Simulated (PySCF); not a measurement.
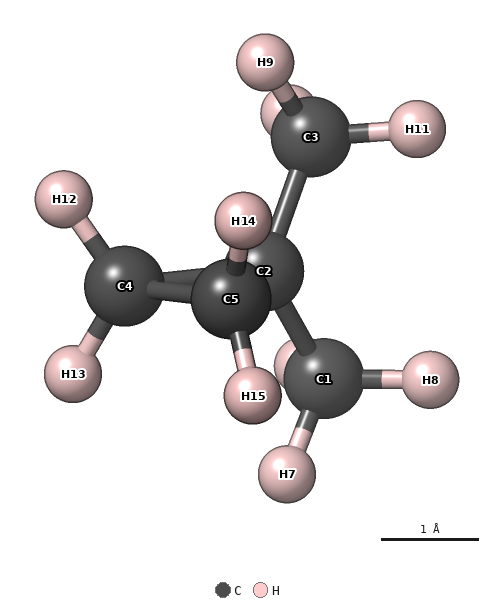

Fig. 1: The input geometry of run 1 (ball-and-stick view, seen at a tilt; atoms are numbered from 1 in the order of the input).

**What a change does: excited-state calculation on C$_{5}$H$_{10}$**

System: C$_{5}$H$_{10}$ (Cyclopropane, 1,1-dimethyl-).
Method of run 1: TDDFT HF/def2-SVPD, vertical, gas phase, core orbitals frozen in the response (PySCF 2.14.0).

The geometry comes from this level: PBE0-D3(BJ)/def2-SVP. Text and figures count atoms from 1; the logs count them from 0 in places.

## Input, run 1
```
{"job": {"kind": "uv", "xc": "HF", "basis": "def2-SVPD", "ip": true}, "charge": 0, "multiplicity": 1}
C     -1.331051    -0.799297     0.035791
C     -0.006647    -0.075437    -0.013019
C      1.171244    -0.952400    -0.364922
C      0.001778     1.345525    -0.503757
C      0.217374     1.053156     0.954764
H     -1.572949    -1.247000    -0.942209
H     -2.152831    -0.118827     0.305566
H     -1.309874    -1.612041     0.780383
H      2.111176    -0.380110    -0.376247
H      1.042291    -1.406149    -1.361407
H      1.285804    -1.771700     0.363801
H      0.858890     1.682376    -1.094068
H     -0.949883     1.793201    -0.804581
H      1.222406     1.188956     1.364728
H     -0.586341     1.299659     1.654625
```

The first line tells a small driver script what to run in PySCF; the rest is the geometry in Å.

Command:
```bash
OMP_NUM_THREADS=1 python <driver script> task.json out
```

Hardware: 1 CPU thread, shared host.

## Output (run 1)
```
final grid: 109760 points
cycle   1  E = -194.9473610788  dE =  1.031e+00  |g| = 3.757e-01  |ddm| = 5.643e+00
cycle   2  E = -194.9978376196  dE = -5.048e-02  |g| = 1.093e-01  |ddm| = 8.352e-01
cycle   3  E = -195.0016338495  dE = -3.796e-03  |g| = 4.648e-02  |ddm| = 4.581e-01
cycle   4  E = -195.0022587666  dE = -6.249e-04  |g| = 5.185e-03  |ddm| = 1.186e-01
cycle   5  E = -195.0022679749  dE = -9.208e-06  |g| = 1.372e-03  |ddm| = 2.547e-02
cycle   6  E = -195.0022687021  dE = -7.271e-07  |g| = 3.023e-04  |ddm| = 6.231e-03
cycle   7  E = -195.0022687529  dE = -5.083e-08  |g| = 8.648e-05  |ddm| = 1.883e-03
cycle   8  E = -195.0022687566  dE = -3.690e-09  |g| = 2.735e-05  |ddm| = 6.172e-04
cycle   9  E = -195.0022687569  dE = -3.137e-10  |g| = 3.801e-06  |ddm| = 1.680e-04
converged SCF energy = -195.0022687569

Static polarisability (au): isotropic 57.164, principal 54.705 56.272 60.515

Singlet excitations
state   eV       nm        f      main configurations
  1   8.8102    140.7   0.05839   H->L 0.88
  2   9.1292    135.8   0.02905   H-1->L 0.61, H->L+1 0.17, H-1->L+3 0.14
  3   9.5328    130.1   0.00216   H->L+1 0.73, H-1->L 0.12
  4   9.6769    128.1   0.00000   H->L+2 0.61, H->L+4 0.28
  5   9.6790    128.1   0.00985   H->L+3 0.77
  6   9.8766    125.5   0.15215   H-1->L+1 0.80
  7   9.9443    124.7   0.00066   H-1->L+4 0.45, H-1->L+2 0.39
  8  10.3164    120.2   0.00699   H-1->L+3 0.62, H-1->L+7 0.17, H-1->L 0.12
  9  10.3192    120.1   0.00000   H->L+4 0.50, H->L+2 0.28
 10  10.6630    116.3   0.07048   H->L+5 0.74

Triplet excitations (Tamm-Dancoff, eV): 8.5687 8.8556 8.9576 9.0061
Vertical ionisation energy (delta-SCF) = 9.0313 eV
```

For run 2 the input was changed thus:
```diff
-"xc": "HF"
+"xc": "LDA"
```

Predict how the results change.

The total energies belong to different methods, so their difference says nothing on which is more stable or more accurate. The HOMO goes from −10.63 to −6.46 eV. The LUMO goes from 2.71 to 0.03 eV. The lowest excitation goes from 8.81 to 6.51 eV. The strongest computed line goes from 9.88 to 8.08 eV (the strongest in each run, whichever transition that is). The method changes from HF to LDA. Exact exchange removes part of the self-interaction error of semilocal functionals, which pushes filled and empty levels apart. The SCF takes 13 iterations against 9.

## Output (run 2)
```
coarse grid: 11632 points
cycle   1  E = -194.3746086192  dE =  2.396e-01  |g| = 6.007e-01  |ddm| = 8.115e+00
cycle   2  E = -194.1896653429  dE =  1.849e-01  |g| = 1.014e+00  |ddm| = 2.659e+00
cycle   3  E = -194.4779923937  dE = -2.883e-01  |g| = 8.969e-02  |ddm| = 1.848e+00
cycle   4  E = -194.4795907818  dE = -1.598e-03  |g| = 3.890e-02  |ddm| = 2.707e-01
cycle   5  E = -194.4799319595  dE = -3.412e-04  |g| = 6.831e-03  |ddm| = 6.697e-02
cycle   6  E = -194.4799400297  dE = -8.070e-06  |g| = 3.635e-03  |ddm| = 2.298e-02
cycle   7  E = -194.4799434234  dE = -3.394e-06  |g| = 2.552e-04  |ddm| = 7.339e-03
final grid: 109760 points
cycle   8  E = -194.5377373664  dE = -7.028e-05  |g| = 4.342e-03  |ddm| = 4.092e-01
cycle   9  E = -194.5377292200  dE =  8.146e-06  |g| = 6.996e-03  |ddm| = 2.103e-02
cycle  10  E = -194.5377424597  dE = -1.324e-05  |g| = 6.068e-04  |ddm| = 1.272e-02
cycle  11  E = -194.5377425352  dE = -7.554e-08  |g| = 2.898e-04  |ddm| = 2.429e-03
cycle  12  E = -194.5377425542  dE = -1.897e-08  |g| = 5.067e-05  |ddm| = 5.793e-04
cycle  13  E = -194.5377425547  dE = -5.612e-10  |g| = 2.035e-05  |ddm| = 2.065e-04
converged SCF energy = -194.5377425547

Static polarisability (au): isotropic 63.407, principal 59.807 63.009 67.405

Singlet excitations
state   eV       nm        f      main configurations
  1   6.5112    190.4   0.03271   H->L 1.00
  2   7.0781    175.2   0.02558   H-1->L 1.00
  3   7.3838    167.9   0.00000   H->L+1 1.00
  4   7.4868    165.6   0.00037   H->L+3 0.84, H->L+2 0.15
  5   7.4905    165.5   0.00130   H->L+2 0.83, H->L+3 0.15
  6   7.9448    156.1   0.00057   H-1->L+1 1.00
  7   8.0265    154.5   0.00000   H->L+4 1.00
  8   8.0806    153.4   0.06046   H-1->L+2 0.93
  9   8.0971    153.1   0.00349   H-1->L+3 0.98
 10   8.2513    150.3   0.04805   H->L+6 0.94

Triplet excitations (Tamm-Dancoff, eV): 6.4407 6.9862 7.3282 7.3417
Vertical ionisation energy (delta-SCF) = 9.5989 eV
```

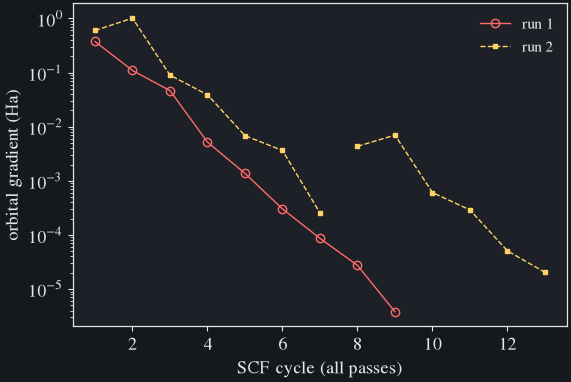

Fig. 2: Convergence of the two runs: orbital gradient against the SCF cycle. A break in a curve parts two SCF passes (coarse and final grid). Run 1 takes 9 cycles in all, and run 2 takes 13.

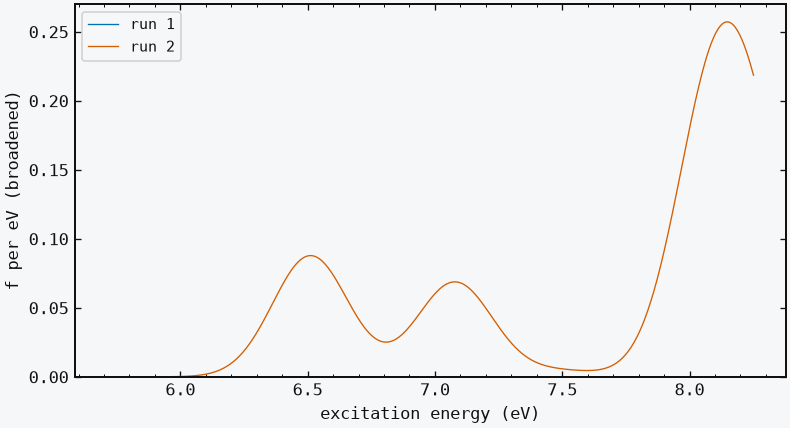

Fig. 3: Absorption of the two runs from their computed states, each broadened by a Gaussian of 0.35 eV full width; the range ends where the shorter list of states ends.

## The two runs side by side

| quantity | run 1 | run 2 |
| --- | --- | --- |
| outcome | converged | converged |
| total energy (hartree) | −195.002269 | −194.537743 |
| HOMO (eV) | −10.63 | −6.46 |
| LUMO (eV) | 2.71 | 0.03 |
| dipole moment (D) | 0.12 | 0.13 |
| lowest excitation (eV) | 8.81 | 6.51 |
| SCF iterations | 9 | 13 |
| strongest computed line (eV) | 9.88 | 8.08 |
| basis functions | 180 | 180 |
| wall time (shared host) | 24 s | 67 s |
